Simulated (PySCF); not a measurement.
## Electronic structure of C4H6O (SMILES C#CCCO) in real space

```xyz
11

C     2.5690    0.4316    0.2124
C     1.4833   -0.0952    0.1122
C     0.1658   -0.7014   -0.0068
C    -0.9655    0.3162    0.0458
O    -2.1652   -0.3901   -0.1021
H     3.5355    0.8921    0.2982
H     0.0127   -1.4394    0.7984
H     0.0894   -1.2585   -0.9558
H    -0.8168    1.0633   -0.7587
H    -0.9149    0.8626    1.0082
H    -2.8952    0.2332   -0.0511
```

Geometry: PBE0-D3(BJ)/def2-SVP.

All numbers below come from PBE0/def2-SVPD, SCF density, gas phase in PySCF 2.14.0.

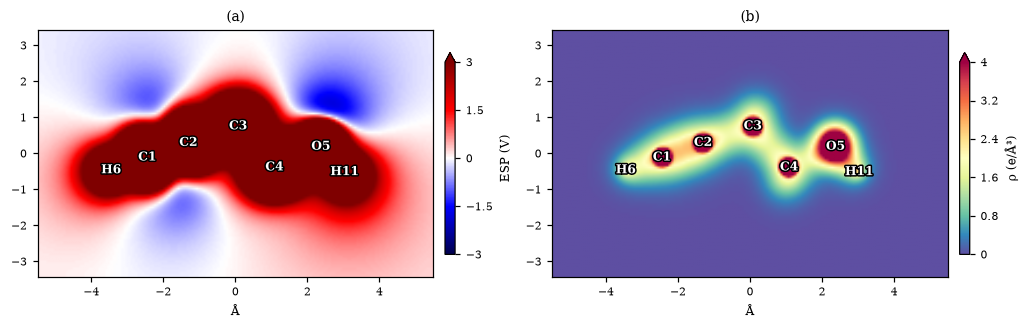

Figure 1. (a) molecular electrostatic potential; (b) electron density on the plane of atoms C2, C3 and C4.

### What do the fields say about this system?

The plane passes through C, O and H nuclei. C–C (1.21 Å): ρ is about 2.6 e/Å³ halfway. C–O (1.40 Å): ρ is about 2.1 e/Å³ halfway, with its minimum of 1.8 e/Å³ about 0.5 Å from C. O–H (0.96 Å): the density is about 3.7 e/Å³ at the midpoint. C–H (1.07 Å): ρ is about 2 e/Å³ halfway. In this plane, outside the dense part of the molecule, the potential is most negative (−1.7 V) near O5.

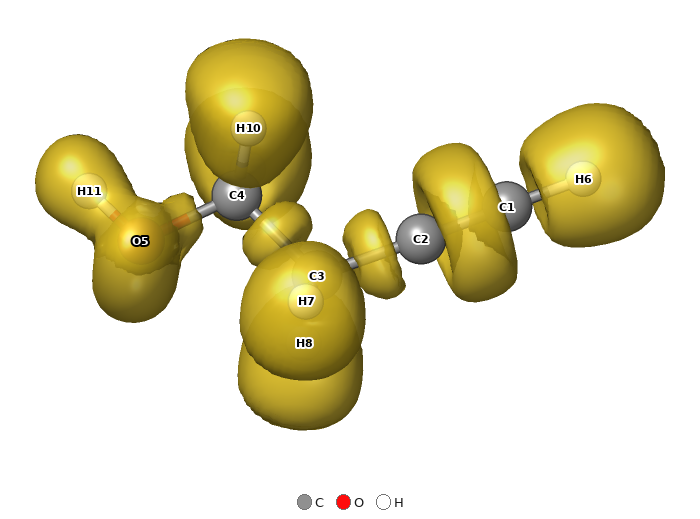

Figure 2. Isosurface of the electron localisation function at 0.75 (yellow), seen at a tilt. Only the valence region is drawn (cores and ρ < 0.01 e/Å³ removed).

### Where are the electrons localised?

The ELF exceeds this value in three regions between bonded C–C atoms (shared pairs), five regions around hydrogen nuclei and one joined region spread over several atoms (H, O), in which their bonds and any lone pairs are merged. Along the contacts the grid gives the following. C–C (1.21 Å): the ELF peaks at about 0.85 between the atoms; a short, multiple covalent bond. C–O (1.40 Å): the ELF peaks at about 0.90 between the atoms: a polar covalent bond.

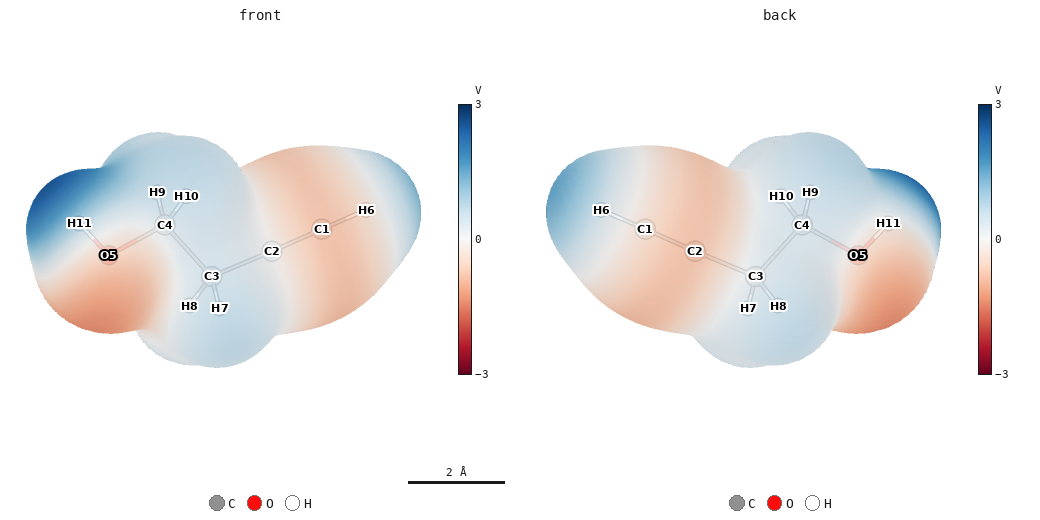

Figure 3. The molecular electrostatic potential painted on the density surface at 0.002 e/bohr³, seen from the front and from behind; the colour scale runs from red (negative) to blue (positive).

### Which sites attract a positive test charge, and which a negative one?

A positive charge is drawn to the negative regions and a negative charge to the positive ones. The most negative region (about −1.4 V) lies over O5, the most positive (about +2.5 V) over H11. O5 is a likely acceptor of a hydrogen bond.

Cost: the TDDFT PBE0/def2-SVPD run behind this (11 atoms in its input) took 64 s of wall time on one thread of Arm Neoverse V2, with a peak memory of 0.63 GiB. The host was shared, so the time is rough.
